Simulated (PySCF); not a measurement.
**C7H11FSi: density, localisation and related maps**

The calculation's input:

```
{"job": {"kind": "nmr", "xc": "PBE0", "basis": "pcSseg-1"}, "charge": 0, "multiplicity": 1}
C      3.862329     1.351698     0.583698
C      2.938745     0.592000     0.548143
C      1.802243    -0.302715     0.488653
C      0.674276     0.305743    -0.353384
C     -0.538460    -0.609971    -0.462016
F     -0.106730    -1.837219    -0.963056
C     -1.318207    -0.793710     0.852865
Si    -2.758523     0.265942     0.177999
C     -1.649942    -0.020386    -1.349960
H      4.680575     2.006644     0.620543
H      2.113075    -1.251738     0.043143
H      1.454581    -0.503035     1.506318
H      0.348658     1.253413     0.080638
H      1.054687     0.501835    -1.359542
H     -1.569203    -1.842755     0.995296
H     -0.782874    -0.460179     1.737895
H     -2.768407     1.644162     0.666190
H     -4.088993    -0.333111     0.163165
H     -2.026857    -0.782247    -2.029411
H     -1.326122     0.826308    -1.950213
```

Launched as:

```sh
OMP_NUM_THREADS=1 python probes_run.py task.json out
```

Geometry: GFN2-xTB.

Theory: PBE0/pcSseg-1, SCF density, gas phase, non-relativistic (PySCF).

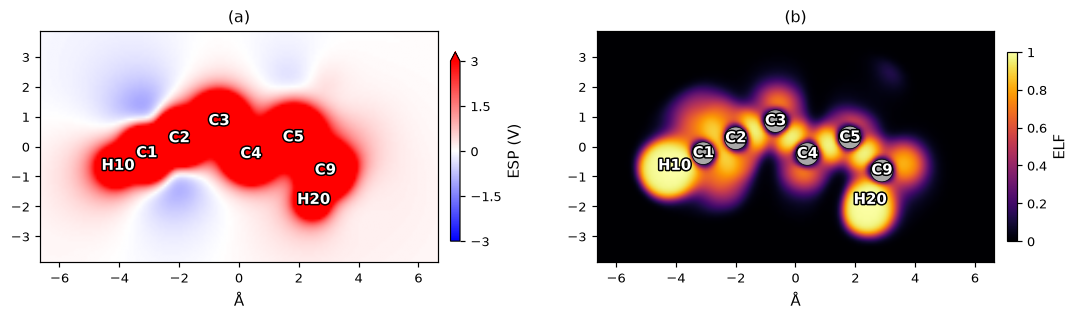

Figure 1. (a) molecular electrostatic potential; (b) ELF on the plane of atoms C4, C5 and C9. Grey discs cover the atomic cores in the ELF map.

What do the fields say about this system?

Answer.
- Atoms in the plane: C and H.
- C–C (1.20 Å): the ELF peaks at about 0.85 between the atoms; a multiple bond.
- C–H (1.05 Å): the ELF climbs to about 1 towards the hydrogen, as it does in any bond to H; a covalent bond by its length.
- In this plane, outside the dense part of the molecule, the potential is most negative (−1.0 V) near C1.

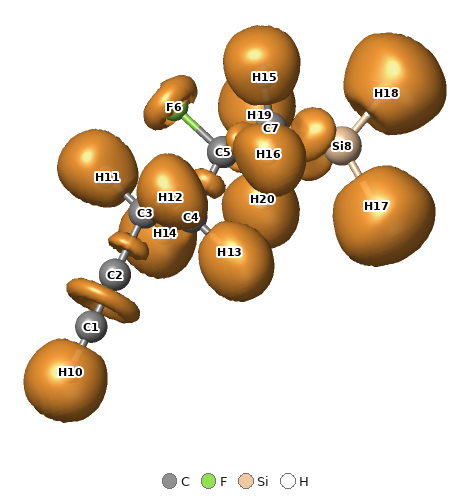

Figure 2. Isosurface of the ELF at 0.85 (orange), seen at an oblique angle. Only the valence region is drawn (cores and ρ < 0.01 e/Å³ removed).

Identify the bonds, lone pairs and shells in this picture.

Answer. At this value the surface marks out six regions between bonded C–C atoms (shared pairs), two regions between bonded C–Si atoms (shared pairs), eleven regions around hydrogen nuclei and one region wrapped around F (its lone pairs, merged into a ring or cap).


 C–F (1.39 Å): the ELF peaks at about 0.85 between the atoms, as expected for a shared but strongly polarised pair.

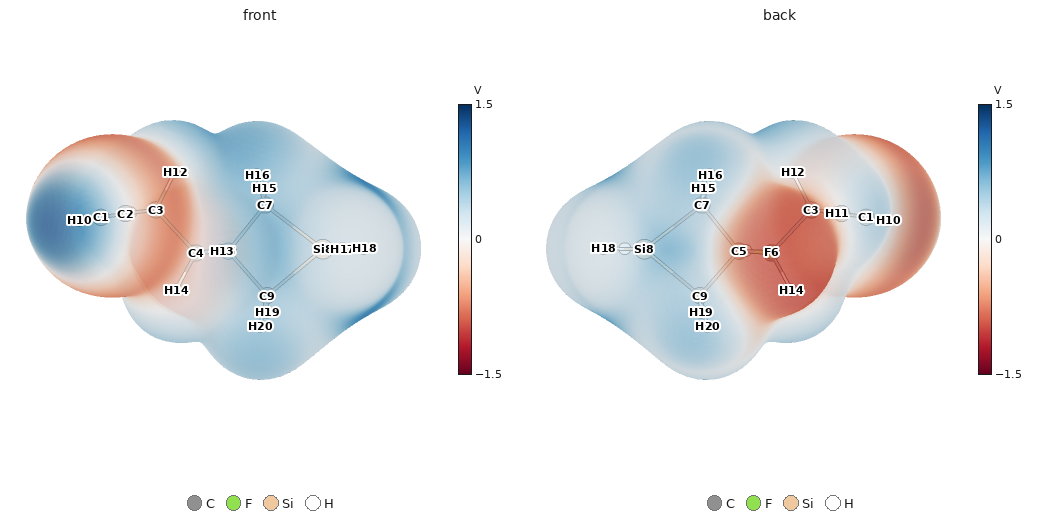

Figure 3. The electrostatic potential painted on the density surface at 0.001 e/bohr³, seen from the front and from behind; the colour scale runs from red (negative) to blue (positive).

Which sites attract a positive test charge, and which a negative one?

Answer. A positive charge is drawn to the negative regions and a negative charge to the positive ones. The most negative region (about −0.9 V) lies over F6, the most positive (about +1.1 V) over H10.

The PBE0/pcSseg-1 NMR shielding run behind this (20 atoms in its input) took 83 s on one thread of Arm Neoverse V1, with a peak memory of 1 GiB. The host was shared with other jobs.
